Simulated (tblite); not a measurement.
**Energy and gradient calculation, with input and output: BSiH3F2**

The run: energy and gradient calculation of BSiH3F2, SMILES FB[SiH2]F. Method and program: GFN2-xTB, R-SCC (tblite 0.8.0).

The geometry comes from this level: GFN2-xTB.

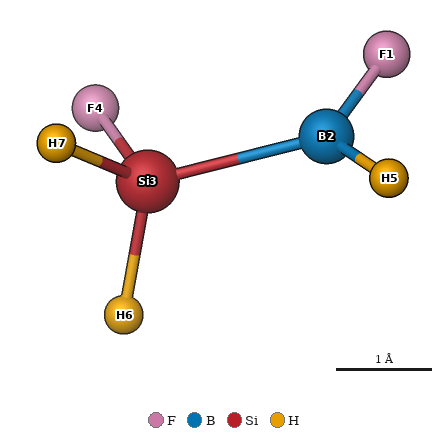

**Figure 1.** The input geometry (ball-and-stick view, seen at an oblique angle; atoms are numbered from 1 in the order of the input). Bond lengths as drawn: B–F 1.31 Å, B–H 1.18 Å, B–Si 1.97 Å, F–Si 1.62 Å and H–Si 1.46 Å.

Results in brief:

```csv
quantity,value
outcome,converged
total energy,−14.051215 hartree
largest force,0.028 eV/Å
dipole moment,2.32 D
hardware,"1 thread of Intel Xeon @ 2.70GHz, 189 GiB of memory available, shared host"
wall time,1.1 s
peak memory,0.087 GiB
```

Input file (run.py):
```python
# GFN2-xTB energy and gradient with ASE
import json
import numpy as np
from ase.io import read
from tblite.ase import TBLite
from ase.units import Debye

system = read("input.xyz")
start = system.get_positions()

system.calc = TBLite(method="GFN2-xTB", multiplicity=1, accuracy=0.1)
print(f"E: {system.get_potential_energy():.6f} eV")
print(f"Dipole: {np.linalg.norm(system.get_dipole_moment()) / Debye:.4f} D")
for a, q in zip(system, system.get_charges()):
    print(f"{a.symbol}{a.index + 1} {q:+.4f}")
print("Forces (eV/angstrom):")
for a, F in zip(system, system.get_forces()):
    print(f"{a.symbol:<2} {F[0]:11.6f} {F[1]:11.6f} {F[2]:11.6f}")
json.dump(dict(energy=system.get_potential_energy(), forces=system.get_forces().tolist(), dipole=system.get_dipole_moment().tolist(), charges=system.get_charges().tolist(),
               symbols=system.get_chemical_symbols(), start=start.tolist(), final=system.positions.tolist()), open("results.json", "w"))
```

File input.xyz:
```
7

F     -1.420590     0.776010    -1.414430
B     -0.403030     0.955430    -0.603330
Si     0.341940    -0.542280     0.441250
F     -0.437740    -1.920180     0.102200
H     -0.004980     2.065720    -0.572900
H      1.734550    -0.890430     0.152760
H      0.189860    -0.444260     1.894440
```

Command:
```bash
python run.py
```

Log:
```
------------------------------------------------------------
  cycle        total energy    energy error   density error
------------------------------------------------------------
      1     -13.87445327334  -1.3938190E+01   3.9224306E-01
      2     -14.04538435644  -1.7093108E-01   2.0047411E-01
      3     -14.04808910740  -2.7047510E-03   9.7710033E-02
      4     -14.04632437743   1.7647300E-03   5.8681277E-02
      5     -14.04930494378  -2.9805663E-03   4.3020295E-02
      6     -14.05104792870  -1.7429849E-03   7.1526148E-03
      7     -14.05119506724  -1.4713854E-04   4.9691810E-03
      8     -14.05121209495  -1.7027714E-05   1.1424345E-03
      9     -14.05121392837  -1.8334170E-06   7.1699917E-04
     10     -14.05121465820  -7.2982862E-07   1.7315433E-04
     11     -14.05121468915  -3.0955338E-08   3.1332607E-05
     12     -14.05121468978  -6.2799366E-10   7.7396357E-06
     13     -14.05121468988  -1.0271428E-10   2.2532931E-06
     14     -14.05121468989  -9.0309982E-12   5.2787163E-07
------------------------------------------------------------

 total:                                   0.006 sec
E: -382.353027 eV
Dipole: 2.3210 D
F1 -0.2400
B2 +0.3012
Si3 +0.4827
F4 -0.2797
H5 -0.0958
H6 -0.0843
H7 -0.0840
Forces (eV/angstrom):
F     0.022054    0.004994    0.016713
B    -0.019659   -0.004931   -0.016411
Si   -0.000622    0.002080    0.001522
F    -0.000933   -0.002371    0.000029
H    -0.001848   -0.000320    0.000518
H     0.000062   -0.000376    0.000148
H     0.000945    0.000925   -0.002518
```

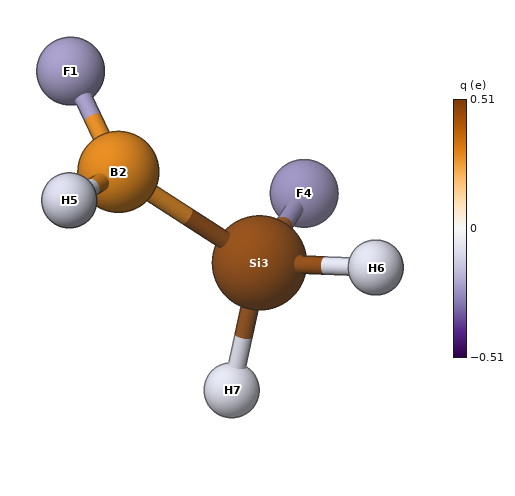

**Figure 2.** Mulliken charges, as the colour of each atom (ball-and-stick view, seen at a tilt; atoms are numbered from 1 in the order of the input). By element: F −0.28 to −0.24, B +0.30, Si +0.48 and H −0.10 to −0.08 e.
